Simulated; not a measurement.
# C4H10 (isobutane): CCSD(T)/cc-pVDZ

What is the vertical ionisation energy of C4H10 (isobutane) at CCSD(T)/cc-pVDZ? 

The results are computed with an electronic-structure code.

19 further runs of the same task are left out: 19 set aside as unsound or not needed. Runs told in other sessions of the task aren't counted.

## (1) The molecule

C4H10: 14 atoms, total charge 0, spin state singlet. SMILES: `CC(C)C`. Geometry: relaxed at PBE0-D4/def2-TZVP.

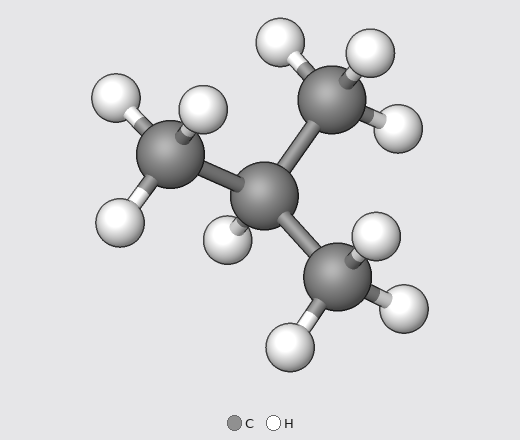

Viewed from a chosen angle; carbon grey, hydrogen white.

## (2) The energy at CCSD(T)/cc-pVDZ

input.yaml

```yaml
crystal:
  periodic: [false, false, false]
  atoms:
    - {symbol: C, position_ang: [-0.528370, 1.080000, -0.808920]}
    - {symbol: C, position_ang: [-0.330970, -0.011520, 0.232700]}
    - {symbol: C, position_ang: [0.860230, 0.298630, 1.127250]}
    - {symbol: C, position_ang: [-0.175300, -1.373170, -0.428410]}
    - {symbol: H, position_ang: [-1.399880, 0.879150, -1.437500]}
    - {symbol: H, position_ang: [-0.669220, 2.057790, -0.340860]}
    - {symbol: H, position_ang: [0.345540, 1.148760, -1.465090]}
    - {symbol: H, position_ang: [-1.228540, -0.042820, 0.863800]}
    - {symbol: H, position_ang: [1.782960, 0.340450, 0.539160]}
    - {symbol: H, position_ang: [0.991830, -0.466790, 1.896530]}
    - {symbol: H, position_ang: [0.742690, 1.262900, 1.628620]}
    - {symbol: H, position_ang: [-0.061790, -2.167040, 0.314470]}
    - {symbol: H, position_ang: [0.711290, -1.390300, -1.070820]}
    - {symbol: H, position_ang: [-1.040470, -1.616040, -1.050900]}
basis:
  gaussian: {orbitals: cc-pVDZ}
correlation: {method: ccsd_t, frozen_orbitals: {C: 1, H: 0}}
accuracy: high
scf: {omitted_lower_state_checks: [cluster_reference, increment]}
```

On the command line:

```console
$ dft run input.yaml --threads 1 --pin off --max-ram 3480MiB --events-out events.jsonl --progress --plain --runs-dir runs
```

What it wrote, shortened:

```text
Warning: RAYON_NUM_THREADS=1 ignored (pool sized by the plan → 1); use --threads N
Functional definition: HF
  name "HF"
[...]
2675 factors; integrals over basis functions are off by at most 3.5e-9 eV
[...]
mean field -4280.63244196 eV, -157.3103407252 hartree, gradient 3.8e-8 eV, S^2 0.000000; 0 other end points of the search recorded, 0 dependent functions left out
4 core orbitals not correlated: weight in the atoms' cores, before any rotation towards them, 1.000 or more for the frozen orbitals, at most 0.000 for the correlated occupied ones
reference -4280.63244196 eV, -157.3103407252 hartree; 13, 13 occupied and 89, 89 virtual orbitals, 2675 factors
second order -16.06656145 eV of doubles, -0.00000000 eV of singles
cycle   1  -17.23450895 eV  change    -1.2e0 eV  update   7.7e-2
[...]
cycle  18  -17.74803051 eV  change   -1.5e-9 eV  update   1.5e-9
perturbative correction -0.49860414 eV, -0.0183233641 hartree
Total energy: -4298.87907661 eV, -157.9808921805 hartree
Checks for a lower state left out: cluster_reference, increment
```

It took 46 s on 1 thread of Arm Neoverse V2, shared host; peak memory 0.98 GiB.

## (3) The doublet cation at the same level

in.yaml

```yaml
basis:
  gaussian:
    orbitals: cc-pVDZ
crystal:
  periodic: [false, false, false]
  atoms:
    - {symbol: C, position_ang: [-0.528370, 1.080000, -0.808920]}
    - {symbol: C, position_ang: [-0.330970, -0.011520, 0.232700]}
    - {symbol: C, position_ang: [0.860230, 0.298630, 1.127250]}
    - {symbol: C, position_ang: [-0.175300, -1.373170, -0.428410]}
    - {symbol: H, position_ang: [-1.399880, 0.879150, -1.437500]}
    - {symbol: H, position_ang: [-0.669220, 2.057790, -0.340860]}
    - {symbol: H, position_ang: [0.345540, 1.148760, -1.465090]}
    - {symbol: H, position_ang: [-1.228540, -0.042820, 0.863800]}
    - {symbol: H, position_ang: [1.782960, 0.340450, 0.539160]}
    - {symbol: H, position_ang: [0.991830, -0.466790, 1.896530]}
    - {symbol: H, position_ang: [0.742690, 1.262900, 1.628620]}
    - {symbol: H, position_ang: [-0.061790, -2.167040, 0.314470]}
    - {symbol: H, position_ang: [0.711290, -1.390300, -1.070820]}
    - {symbol: H, position_ang: [-1.040470, -1.616040, -1.050900]}
total_charge: 1
magnetization:
  spin_polarized: true
  initial_magnetization: 1
correlation:
  method: ccsd_t
  frozen_orbitals: {C: 1, H: 0}
accuracy: high
scf:
  omitted_lower_state_checks: [cluster_reference, increment]
```

On the command line:

```console
$ dft run in.yaml --threads 1 --pin off --max-ram 3480MiB --events-out events.jsonl --progress --plain --runs-dir runs
```

What it wrote, shortened:

```text
Warning: RAYON_NUM_THREADS=1 ignored (pool sized by the plan → 1); use --threads N
Functional definition: HF
  name "HF"
[...]
2675 factors; integrals over basis functions are off by at most 3.5e-9 eV
[...]
mean field -4269.66750336 eV, -156.9073866638 hartree, gradient 2.0e-8 eV, S^2 0.760576; 15 other end points of the search recorded, 0 dependent functions left out
4 core orbitals not correlated: weight in the atoms' cores, before any rotation towards them, 1.000 or more for the frozen orbitals, at most 0.000 for the correlated occupied ones
reference -4269.66750336 eV, -156.9073866638 hartree; 13, 12 occupied and 89, 90 virtual orbitals, 2675 factors
second order -15.29636711 eV of doubles, -0.00000000 eV of singles
cycle   1  -16.48797000 eV  change    -1.2e0 eV  update   1.0e-1
[...]
cycle  48  -17.11079226 eV  change   -1.6e-9 eV  update   2.1e-9
perturbative correction -0.52723202 eV, -0.0193754195 hartree
Total energy: -4287.30552764 eV, -157.5555721006 hartree
Checks for a lower state left out: cluster_reference, increment
```

Wall time 5.7 min (1 thread of Arm Neoverse V2, shared host); peak memory 2.1 GiB.

## (4) Outcome

Level: CCSD(T)/cc-pVDZ, 4 core orbitals frozen.

| quantity | value |
| --- | --- |
| singlet C4H10: total energy | -157.98089 Eh |
| singlet C4H10: correlation energy (4 core orbitals frozen) | -670.6 mEh |
| singlet C4H10: (T) correction | -18.32 mEh |
| singlet C4H10: T1 diagnostic | 0.007 |
| doublet cation: total energy | -157.55557 Eh |
| doublet cation: correlation energy (4 core orbitals frozen) | -648.2 mEh |
| doublet cation: (T) correction | -19.38 mEh |
| doublet cation: ⟨S²⟩ of the reference determinant | 0.761 |
| doublet cation: T1 diagnostic | 0.027 |
| vertical ionisation energy (to the doublet cation) | 11.574 eV |

**Reading.** Removing an electron at fixed nuclei costs 11.57 eV (1117 kJ/mol). The triples (singlet C4H10) make up 2.7 % of the correlation energy. The triples (doublet cation) make up 3.0 % of the correlation energy.
